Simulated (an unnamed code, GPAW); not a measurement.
# Cutoff, mesh and smearing for a 10-layer slab of Sr(110)

Aim: the settings at which the work function of a 10-layer slab of Sr(110) stops moving.

Calculated with GPAW 26.7.0 and the unnamed code; unnamed-code plane waves; slab in vacuum with a dipole correction, relaxation; PAW set soft_1, in the first sound run; inputs show where later runs differ.

### 1. The structure

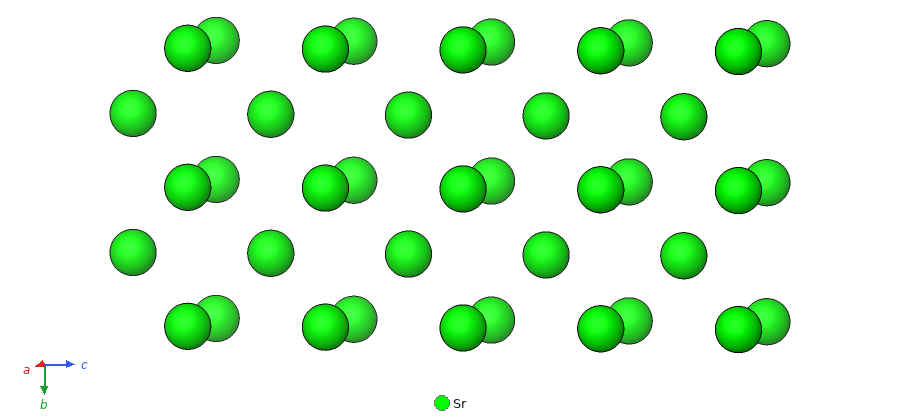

The cell as given, from the side, with the c axis across the page (strontium green). 1×2×1 cells are drawn. Some periodic images of atoms are drawn too.

The cell holds 10 atoms: 10 Sr. Its edges and angles: a = 6.080 Å, b = 4.299 Å, c = 37.346 Å, α = 90.0°, β = 90.0°, γ = 90.0°. Vacuum lies along c.

### 2. Relaxing the atoms

Forces are removed first; all later runs use this geometry. The lowest 5 atoms are held at bulk positions and keep their forces.

The input, input.yaml:

```yaml
crystal:
  lattice:
    - [6.08, 0.0, 0.0]
    - [0.0, 4.2992092296, 0.0]
    - [0.0, 0.0, 37.3464415333]
  atoms:
    - { symbol: Sr, position: [0.5, 0.5, 0.2409868151] }
    - { symbol: Sr, position: [0.0, 0.0, 0.2985453006] }
    - { symbol: Sr, position: [0.5, 0.5, 0.3561037862] }
    - { symbol: Sr, position: [0.0, 0.0, 0.4136622717] }
    - { symbol: Sr, position: [0.5, 0.5, 0.4712207572] }
    - { symbol: Sr, position: [0.0, 0.0, 0.5287792428] }
    - { symbol: Sr, position: [0.5, 0.5, 0.5863377283] }
    - { symbol: Sr, position: [0.0, 0.0, 0.6438962138] }
    - { symbol: Sr, position: [0.5, 0.5, 0.7014546994] }
    - { symbol: Sr, position: [0.0, 0.0, 0.7590131849] }
kpoints:
  mp_grid: { grid: [5, 7, 1] }
hamiltonian:
  xc: pbe
  pseudopotentials: { kind: paw, paw: { folder: soft_1 } }
scf:
  occupations: { method: fermi_dirac, width: 0.1 }
efield:
  axis: 3
  dipole_correction: true
  ramp_width: 0.05
relax:
  f_tol: 0.02
  max_steps: 60
  constraints: [{ sites: [0, 1, 2, 3, 4] }]
output:
  write_potential: true
  write_density: true
  volumetric_format: npy
```

Command:

```
$ dft run input.yaml --threads 4 --pin off --max-ram 8192MiB --backend cpu --events-out ev --progress --plain --runs-dir out
```

Numbers of over 12 decimals in the logs are rounded to 6 here.

The program printed:

```text
Engine: dft, aarch64-unknown-linux-gnu
Pseudopotentials: kind: paw
Pseudopotential: Sr, paw, valence charge 10, recommended cutoff 420 eV (normal), soft_1/Sr.paw
Functional definition: PBE
  parameter kappa = 0.804
  parameter beta = 0.066725
  exchange = pbe_x(kappa = kappa, mu = beta*pi^2/3)
  correlation = pbe_c(beta = beta)
Crystal: 10 atoms, lattice volume = 976.206 Å³
Basis set: ecut = 420 eV, 19119 PW (Γ), exchange–correlation on 90×60×500 points (8 copies of the dense FFT grid, shifted against one another)
Bands: 60, of which v1, the nominal top of the filled ones, is band 50 counted from 1 (49 counted from 0)
Symmetry: 4 space group operations
k-points: 12 of 35
Non-local potential: Sr, projectors of the file, l = 0: 3, l = 1: 2, l = 2: 2
PAW form: soft (Blöchl's): semilocal exchange-correlation on the pseudo side does not see the compensation charge
PAW one-centre angular grid: Sr, 110 points (default); XC on 64 Gauss nodes
Initial density: superposition of atomic densities (neutral atoms: chi_scale 0, normalization atom)
Initial wavefunctions: pseudopotential atomic-orbital guess
Functional: x = pbe(κ = 0.804, μ = 0.219515), c = pbe(β = 0.066725)
SCF iter   1: F=—  HF=-35442.258338 eV  |F-HF|=—  |Δ(HF+E_count)|=         —  Δρ=6.26e-3  dr2=2.04e1  ethr=3.10e-3  p=0.000 e·Å  D=4.81e-14 V/Å  ΔV_dip=-0.00 eV  dr2_dipole=2.44e-9  V_vac-E_F(+/−)=4.37/4.37 eV  ⟨swp⟩=18.9  Hψ=11694  notcnv=0
efield: sawtooth ramp at fractional position 0.9750 (placed from the atoms, in the widest stretch of the axis that holds none; the zero of the levels goes with the place), width 0.0500; the density the first Hamiltonian is built on has a dipole p = 0.000 e·Å; the dipole correction subtracts the counter field D = 4.81e-14 V/Å, which shifts the + side's vacuum level by -0.00 eV against the − side's; the planar-averaged density in the ramp window peaks in size at 7.3e-8 e/Å³
automatic band count: the SCF goes on with 70 bands, as 60 were too few: the levels above may hold too much charge
preconditioner: auto → LDOS  [metal: Δε(μ)=0.072 eV  Ē_g=2.302 eV  σ=0.100 eV  W_gap=0.18  n_scr=114 (ndim 8)  ℏωp=5.3 eV  f_vac=0.364  D(μ)=13.61/eV (n_scr^D=62)  β→1.0]
SCF iter   2: F=—  HF=-35441.592468 eV  |F-HF|=—  |Δ(HF+E_count)|=   6.66e-1  Δρ=4.16e-3  dr2=8.34e0  ethr=3.10e-3  p=-0.000 e·Å  D=-5.59e-6 V/Å  ΔV_dip=0.00 eV  dr2_dipole=9.50e-5  V_vac-E_F(+/−)=1.86/1.86 eV  ⟨swp⟩=11.3  Hψ=2974  notcnv=0
SCF iter   3: F=—  HF=-35441.338775 eV  |F-HF|=—  |Δ(HF+E_count)|=   2.54e-1  Δρ=1.31e-3  dr2=5.30e-1  ethr=3.10e-3  p=0.000 e·Å  D=2.12e-6 V/Å  ΔV_dip=-0.00 eV  dr2_dipole=1.48e-5  V_vac-E_F(+/−)=2.88/2.88 eV  ⟨swp⟩=8.6  Hψ=2023  notcnv=0
SCF iter   4: F=—  HF=-35441.324030 eV  |F-HF|=—  |Δ(HF+E_count)|=   1.47e-2  Δρ=3.82e-4  dr2=2.96e-2  ethr=5.30e-4  p=-0.000 e·Å  D=-5.09e-5 V/Å  ΔV_dip=0.00 eV  dr2_dipole=2.00e-5  V_vac-E_F(+/−)=2.49/2.49 eV  ⟨swp⟩=6.7  Hψ=1461  notcnv=0
SCF iter   5: F=—  HF=-35441.324039 eV  |F-HF|=—  |Δ(HF+E_count)|=   8.83e-6  Δρ=1.49e-4  dr2=4.75e-3  ethr=2.96e-5  p=-0.000 e·Å  D=-2.55e-5 V/Å  ΔV_dip=0.00 eV  dr2_dipole=1.35e-6  V_vac-E_F(+/−)=2.54/2.54 eV  ⟨swp⟩=2.1  Hψ=966  notcnv=0
SCF iter   6: F=—  HF=-35441.323448 eV  |F-HF|=—  |Δ(HF+E_count)|=   5.91e-4  Δρ=5.00e-5  dr2=6.13e-4  ethr=4.75e-6  p=-0.000 e·Å  D=-1.27e-5 V/Å  ΔV_dip=0.00 eV  dr2_dipole=3.26e-7  V_vac-E_F(+/−)=2.57/2.57 eV  ⟨swp⟩=2.0  Hψ=914  notcnv=0
SCF iter   7: F=—  HF=-35441.323448 eV  |F-HF|=—  |Δ(HF+E_count)|=   2.34e-7  Δρ=1.70e-5  dr2=3.93e-5  ethr=6.13e-7  p=-0.000 e·Å  D=-5.08e-6 V/Å  ΔV_dip=0.00 eV  dr2_dipole=2.62e-8  V_vac-E_F(+/−)=2.58/2.58 eV  ⟨swp⟩=2.2  Hψ=1036  notcnv=0
SCF iter   8: F=—  HF=-35441.323450 eV  |F-HF|=—  |Δ(HF+E_count)|=   2.18e-6  Δρ=6.68e-6  dr2=1.41e-5  ethr=1.00e-8  p=-0.000 e·Å  D=-1.70e-6 V/Å  ΔV_dip=0.00 eV  dr2_dipole=2.04e-9  V_vac-E_F(+/−)=2.59/2.59 eV  ⟨swp⟩=17.1  Hψ=9861  notcnv=0
SCF iter   9: F=-35441.323448 eV  HF=-35441.323450 eV  |F-HF|=1.50e-6  |Δ(HF+E_count)|=   2.68e-7  Δρ=2.80e-6  dr2=1.63e-6  ethr=1.00e-8  p=-0.000 e·Å  D=-4.16e-7 V/Å  ΔV_dip=0.00 eV  dr2_dipole=2.73e-10  V_vac-E_F(+/−)=2.59/2.59 eV  ⟨swp⟩=13.9  Hψ=7163  notcnv=0
SCF 1 converged in 9 iterations: F = -35441.323448 eV  dr2 = 1.63e-6
  greatest PAW one-centre occupation: 0.988 electrons in one spin orbital (limit 2), on the Sr atom at site 9 (counted from 0), in its partial waves of l = 0
relax step   1: F+E_penalty+E_count = -35441.32344815 eV  Δ(F+E_penalty+E_count) = +0.000e0 eV  max|allowed force component| = 7.106e-2 eV/Å  Δτ_max = 0.0000 Å  (9 SCF iters, dr2 threshold 1.00e-5 eV, accepted)
Bands: 70, of which v1, the nominal top of the filled ones, is band 50 counted from 1 (49 counted from 0)
Initial density: handed on by an earlier stage of this run
Initial wavefunctions: those handed on with the density
iter 1 solved again at ethr=3.86e-5 eV; its pass at ethr=3.10e-3 eV (dr2=3.86e-2 eV) is discarded
SCF iter   1: F=—  HF=-35441.327830 eV  |F-HF|=—  |Δ(HF+E_count)|=         —  Δρ=3.19e-4  dr2=1.61e-2  ethr=3.86e-5  p=-0.000 e·Å  D=-4.18e-7 V/Å  ΔV_dip=0.00 eV  dr2_dipole=2.05e-5  V_vac-E_F(+/−)=2.59/2.59 eV  ⟨swp⟩=2.7  Hψ=2772  notcnv=0
efield: sawtooth ramp at fractional position 0.9750 (handed on by an earlier solve), width 0.0500; the density the first Hamiltonian is built on has a dipole p = -0.000 e·Å; the dipole correction subtracts the counter field D = -4.18e-7 V/Å, which shifts the + side's vacuum level by +0.00 eV against the − side's; the planar-averaged density in the ramp window peaks in size at 7.2e-7 e/Å³
preconditioner: auto → LDOS  [metal: Δε(μ)=0.034 eV  Ē_g=2.194 eV  σ=0.100 eV  W_gap=0.08  n_scr=114 (ndim 8)  ℏωp=5.3 eV  f_vac=0.371  D(μ)=13.37/eV (n_scr^D=62)  β→1.0]
SCF iter   2: F=—  HF=-35441.327307 eV  |F-HF|=—  |Δ(HF+E_count)|=   5.23e-4  Δρ=8.23e-5  dr2=3.50e-4  ethr=1.61e-5  p=0.002 e·Å  D=4.60e-4 V/Å  ΔV_dip=-0.02 eV  dr2_dipole=2.27e-4  V_vac-E_F(+/−)=2.57/2.59 eV  ⟨swp⟩=1.2  Hψ=844  notcnv=0
SCF iter   3: F=—  HF=-35441.327367 eV  |F-HF|=—  |Δ(HF+E_count)|=   6.00e-5  Δρ=3.50e-5  dr2=5.39e-5  ethr=3.50e-7  p=0.001 e·Å  D=1.49e-4 V/Å  ΔV_dip=-0.01 eV  dr2_dipole=6.20e-6  V_vac-E_F(+/−)=2.58/2.59 eV  ⟨swp⟩=2.7  Hψ=1579  notcnv=0
SCF iter   4: F=—  HF=-35441.326834 eV  |F-HF|=—  |Δ(HF+E_count)|=   5.33e-4  Δρ=2.21e-5  dr2=1.15e-5  ethr=5.39e-8  p=0.000 e·Å  D=6.10e-5 V/Å  ΔV_dip=-0.00 eV  dr2_dipole=5.27e-7  V_vac-E_F(+/−)=2.59/2.59 eV  ⟨swp⟩=2.2  Hψ=1485  notcnv=0
SCF iter   5: F=—  HF=-35441.326833 eV  |F-HF|=—  |Δ(HF+E_count)|=   1.11e-6  Δρ=4.47e-6  dr2=1.16e-6  ethr=1.15e-8  p=0.000 e·Å  D=1.84e-5 V/Å  ΔV_dip=-0.00 eV  dr2_dipole=3.94e-7  V_vac-E_F(+/−)=2.59/2.59 eV  ⟨swp⟩=2.0  Hψ=1381  notcnv=0
SCF iter   6: F=—  HF=-35441.326833 eV  |F-HF|=—  |Δ(HF+E_count)|=   2.06e-7  Δρ=2.40e-6  dr2=1.39e-7  ethr=1.16e-9  p=-0.000 e·Å  D=-1.71e-6 V/Å  ΔV_dip=0.00 eV  dr2_dipole=4.13e-10  V_vac-E_F(+/−)=2.59/2.59 eV  ⟨swp⟩=2.2  Hψ=1412  notcnv=0
SCF iter   7: F=-35441.326833 eV  HF=-35441.326833 eV  |F-HF|=1.27e-9  |Δ(HF+E_count)|=   1.24e-9  Δρ=4.56e-7  dr2=5.14e-9  ethr=1.00e-10  p=-0.000 e·Å  D=-9.28e-6 V/Å  ΔV_dip=0.00 eV  dr2_dipole=1.58e-10  V_vac-E_F(+/−)=2.59/2.59 eV  ⟨swp⟩=13.0  Hψ=6936  notcnv=0
SCF 2 converged in 7 iterations: F = -35441.326833 eV  dr2 = 5.14e-9
relax step   2: F+E_penalty+E_count = -35441.32683288 eV  Δ(F+E_penalty+E_count) = -3.385e-3 eV  max|allowed force component| = 4.995e-2 eV/Å  Δτ_max = 0.0567 Å  (7 SCF iters, accepted)
SCF iter   1: F=—  HF=-35441.328773 eV  |F-HF|=—  |Δ(HF+E_count)|=         —  Δρ=6.29e-4  dr2=6.95e-2  ethr=6.67e-4  p=-0.000 e·Å  D=-9.29e-6 V/Å  ΔV_dip=0.00 eV  dr2_dipole=1.01e-2  V_vac-E_F(+/−)=2.60/2.60 eV  ⟨swp⟩=8.2  Hψ=2402  notcnv=0
efield: sawtooth ramp at fractional position 0.9750 (handed on by an earlier solve), width 0.0500; the density the first Hamiltonian is built on has a dipole p = -0.000 e·Å; the dipole correction subtracts the counter field D = -9.29e-6 V/Å, which shifts the + side's vacuum level by +0.00 eV against the − side's; the planar-averaged density in the ramp window peaks in size at 8.1e-7 e/Å³
preconditioner: auto → LDOS  [metal: Δε(μ)=0.025 eV  Ē_g=2.198 eV  σ=0.100 eV  W_gap=0.06  n_scr=114 (ndim 8)  ℏωp=5.3 eV  f_vac=0.374  D(μ)=13.32/eV (n_scr^D=62)  β→1.0]
SCF iter   2: F=—  HF=-35441.329802 eV  |F-HF|=—  |Δ(HF+E_count)|=   1.03e-3  Δρ=2.10e-4  dr2=2.83e-2  ethr=6.95e-5  p=0.005 e·Å  D=9.75e-4 V/Å  ΔV_dip=-0.04 eV  dr2_dipole=2.41e-2  V_vac-E_F(+/−)=2.56/2.59 eV  ⟨swp⟩=2.2  Hψ=1014  notcnv=0
SCF iter   3: F=—  HF=-35441.329804 eV  |F-HF|=—  |Δ(HF+E_count)|=   1.84e-6  Δρ=7.79e-5  dr2=2.11e-3  ethr=2.83e-5  p=0.002 e·Å  D=3.66e-4 V/Å  ΔV_dip=-0.01 eV  dr2_dipole=1.58e-3  V_vac-E_F(+/−)=2.58/2.59 eV  ⟨swp⟩=1.0  Hψ=851  notcnv=0
SCF iter   4: F=—  HF=-35441.329950 eV  |F-HF|=—  |Δ(HF+E_count)|=   1.46e-4  Δρ=3.18e-5  dr2=2.92e-4  ethr=2.11e-6  p=0.000 e·Å  D=2.07e-5 V/Å  ΔV_dip=-0.00 eV  dr2_dipole=1.85e-4  V_vac-E_F(+/−)=2.59/2.59 eV  ⟨swp⟩=2.0  Hψ=948  notcnv=0
SCF iter   5: F=—  HF=-35441.329947 eV  |F-HF|=—  |Δ(HF+E_count)|=   2.65e-6  Δρ=1.29e-5  dr2=3.86e-5  ethr=2.92e-7  p=-0.000 e·Å  D=-1.82e-5 V/Å  ΔV_dip=0.00 eV  dr2_dipole=2.74e-5  V_vac-E_F(+/−)=2.59/2.59 eV  ⟨swp⟩=2.0  Hψ=972  notcnv=0
SCF iter   6: F=—  HF=-35441.329407 eV  |F-HF|=—  |Δ(HF+E_count)|=   5.40e-4  Δρ=2.58e-6  dr2=1.90e-7  ethr=3.86e-8  p=-0.000 e·Å  D=-5.44e-5 V/Å  ΔV_dip=0.00 eV  dr2_dipole=3.92e-8  V_vac-E_F(+/−)=2.59/2.59 eV  ⟨swp⟩=1.9  Hψ=996  notcnv=0
SCF iter   7: F=-35441.329407 eV  HF=-35441.329407 eV  |F-HF|=6.41e-9  |Δ(HF+E_count)|=   1.81e-7  Δρ=1.20e-6  dr2=2.30e-8  ethr=1.00e-10  p=-0.000 e·Å  D=-6.35e-5 V/Å  ΔV_dip=0.00 eV  dr2_dipole=7.95e-11  V_vac-E_F(+/−)=2.59/2.59 eV  ⟨swp⟩=14.1  Hψ=7672  notcnv=0
SCF 3 converged in 7 iterations: F = -35441.329407 eV  dr2 = 2.30e-8
relax step   3: F+E_penalty+E_count = -35441.32940694 eV  Δ(F+E_penalty+E_count) = -2.574e-3 eV  max|allowed force component| = 5.889e-3 eV/Å  Δτ_max = 0.1201 Å  (7 SCF iters, accepted)
NSCF: frozen V_eff on 12 k-points
the band table was solved once a step of the walk had ended and its energy, with any forces and stress, was formed, with the checks that follow a solve (4964 applications of the Hamiltonian). They found nothing against the state; the energy, forces and stress were not computed again (output.eigenvalues in the input reference)
WARN: The output density's exchange-correlation potential varies sharply where the density is thin. Do not read a vacuum level from v_tot or v_xc, or from such a field of the output density. On a cell that repeats whose density bears no net charge and no dipole along the vacuum's axis use v_es (v_loc + v_h of the components); under efield.dipole_correction with no amplitude use v_es + v_field, which holds any externa [...]
SCF converged after 7 iterations
Free energy (F): -35441.329407 eV
Harris-Foulkes:  -35441.329407 eV  (|F-HF|=6.41e-9)
Internal energy: -35440.884249 eV  (E = F + TS)
E sigma→0 (E₀):  -35441.106828 eV
Entropy (-TS):   -0.445158 eV (-44.516 meV/atom)
Fermi energy:    1.798696 eV
Dipole field:    D = -0.000069 V/Å  (p = -0.000372 e·Å, saw-weighted, corrected)
Work function:   Φ+ = 2.5923 eV   Φ− = 2.5897 eV
Levels:          The Fermi level and band energies are counted from a zero that moves with the ramp; work functions are not
--- Per-component energies (eV) ---
  E_band       = -1700.108268
  E_kinetic    = 2286.126093
  E_local      = -47902.770428  (includes V_loc(G=0)·N_el)
  E_nonlocal   = 2340.460598
  E_hartree    = 21762.430639
  E_xc         = -1729.943503
  E_vxc        = -1525.106048  (∫ρ·V_xc dr)
  E_paw        = -26903.353343  (= ΣΔE_a)
  E_vpaw       = -423.677183  (= ΣTr[D̂ρ^β])
  E_aug_tail   = -0.000142  (compensation charges beyond the density's cutoff)
  E_efield     = 0.000000  (sawtooth field / dipole correction)
  E_vefield    = -0.000293  (∫n·V_field dr)
  E_ewald      = 14706.165837
  E_smearing   = -0.445158  (= −TS)
  E_closure    = 0.000000  (closes the sum)
  Σ components = -35441.329407   (vs F -35441.329407, Δ=0.00e0)
--- Forces (eV/Å), atoms counted from 1 ---
  atom   1  Sr     0.00000000     0.00000000     0.07138937
  atom   2  Sr     0.00000000     0.00000000     0.02146560
  atom   3  Sr     0.00000000     0.00000000    -0.06359777
  atom   4  Sr     0.00000000     0.00000000    -0.00408325
  atom   5  Sr     0.00000000     0.00000000    -0.02744013
  atom   6  Sr     0.00000000     0.00000000     0.00199126
  atom   7  Sr     0.00000000     0.00000000     0.00039996
  atom   8  Sr     0.00000000     0.00000000    -0.00550841
  atom   9  Sr     0.00000000     0.00000000    -0.00050610
  atom  10  Sr     0.00000000     0.00000000     0.00588867
  max |Σ_I F_I| component: 7.93e-7 eV/Å
--- Band table (eV; the first three rows and the last of 12) ---
  k-point 0: bands = [... 46 lower, 1.2602, 1.2655, 1.4907, 1.7779, 1.8011, 2.0668, 2.1865, 2.2484, ... 16 higher]
  k-point 1: bands = [... 46 lower, 1.4044, 1.4476, 1.6404, 1.8297, 1.9969, 2.1562, 2.2263, 2.3464, ... 16 higher]
  k-point 2: bands = [... 46 lower, 1.6060, 1.8209, 1.8404, 1.8682, 2.0642, 2.2457, 2.3162, 2.3164, ... 16 higher]
  k-point 11: bands = [... 46 lower, 1.4980, 1.6972, 1.8218, 1.8367, 1.8439, 1.9060, 1.9583, 1.9789, ... 16 higher]
--- Relaxed structure (3 steps of the walk, 3 accepted, 0 SCFs on fresh bases) ---
  F+E_penalty+E_count = -35441.32940694 eV   max|allowed force component| = 5.889e-3 eV/Å
  atoms:
    - { symbol: Sr, position: [0.5, 0.5, 0.240987] }
    - { symbol: Sr, position: [0.0, 0.0, 0.2985453006] }
    - { symbol: Sr, position: [0.5, 0.5, 0.3561037862] }
    - { symbol: Sr, position: [0.0, 0.0, 0.4136622717] }
    - { symbol: Sr, position: [0.5, 0.5, 0.4712207572] }
    - { symbol: Sr, position: [0.0, 0.0, 0.527975] }
    - { symbol: Sr, position: [0.5, 0.5, 0.584893] }
    - { symbol: Sr, position: [0.0, 0.0, 0.642587] }
    - { symbol: Sr, position: [0.5, 0.5, 0.698359] }
    - { symbol: Sr, position: [0.0, 0.0, 0.754279] }
```

Run time: 2.7 min. Hardware: 4 threads of Arm Neoverse N1, shared host; peak memory 1.8 GiB.

Relaxation path:

```
step  energy less that of the first step (eV)  largest force component (eV/Å)
   1                                   0.0000                          0.0711
   2                                  -0.0034                          0.0499
   3                                  -0.0060                          0.0059
```

The run keeps the 4 symmetry operations that it works with, so distortions that break them were not tested.

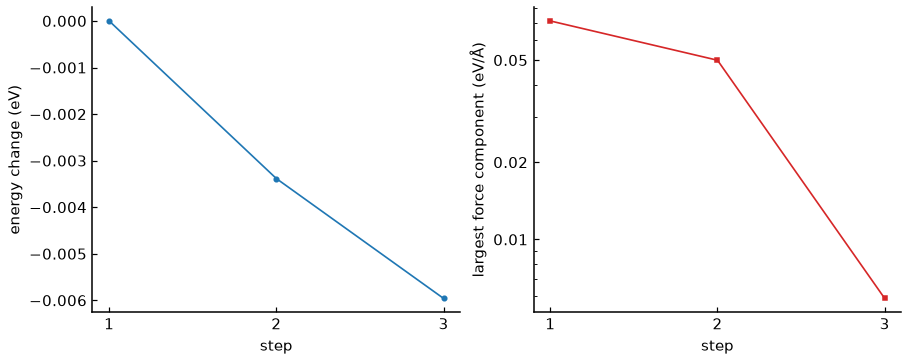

Energy and largest force along the relaxation.

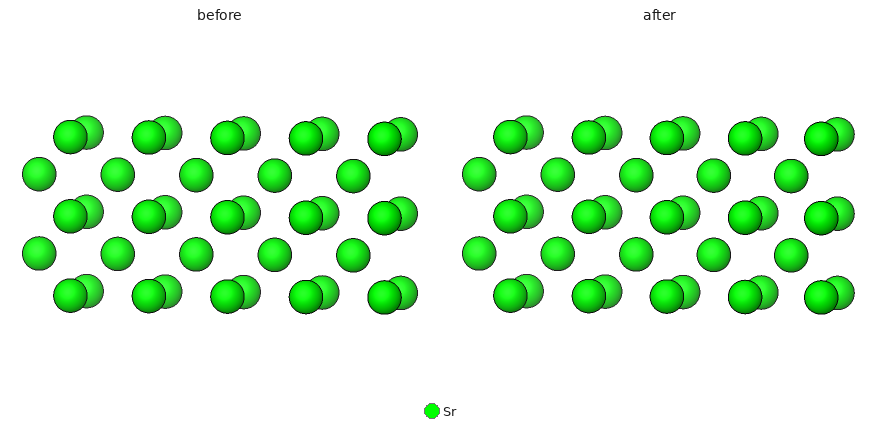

Before and after, at one scale.

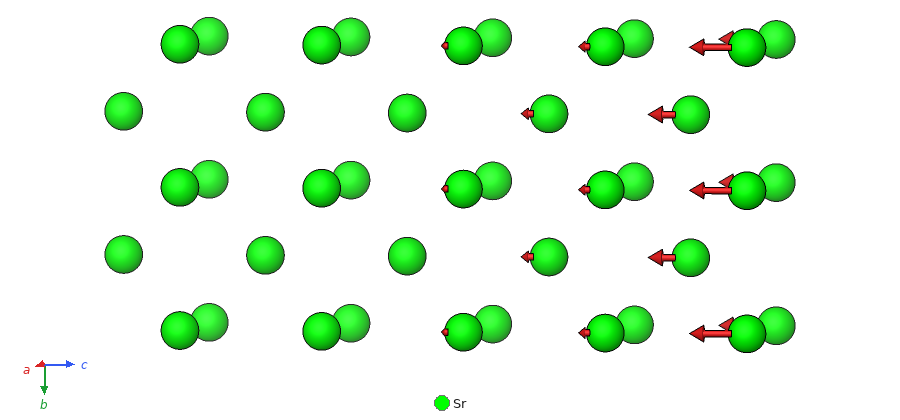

Displacements in the relaxation, exaggerated; the longest in the cell stands for 0.18 Å. 1×2×1 cells are drawn. Some periodic images of atoms are drawn too.

The atoms that moved most (Å):

| atom | dx | dy | dz | length |
| --- | --- | --- | --- | --- |
| Sr10 | 0.000 | 0.000 | -0.177 | 0.177 |
| Sr9 | 0.000 | 0.000 | -0.116 | 0.116 |
| Sr7 | 0.000 | 0.000 | -0.054 | 0.054 |
| Sr8 | 0.000 | 0.000 | -0.049 | 0.049 |
| Sr6 | 0.000 | 0.000 | -0.030 | 0.030 |

Numbers from this step:

```yaml
free_energy: -35441.3294 eV
smearing_term_ts: 0.4452 eV
symmetry_operations: 4
upper_work_function: 2.592 eV
lower_work_function: 2.590 eV
dipole_along_the_normal: -3.72e-4 e·Å
dipole_field: -6.89e-5 V/Å
vacuum_level_above: 4.391 eV
vacuum_level_below: 4.388 eV
```

(Continued in part 2 of 3.)

[Logs are printed without paths, hosts, clocks, repeated set-up lines and the standing remarks that a program may print on its own settings, such as how far it seeks lower states.]

[Hosts, paths, dates, database ids (printed as entryN), source tags and the programs' standing remarks are cut or masked in the printed files.]
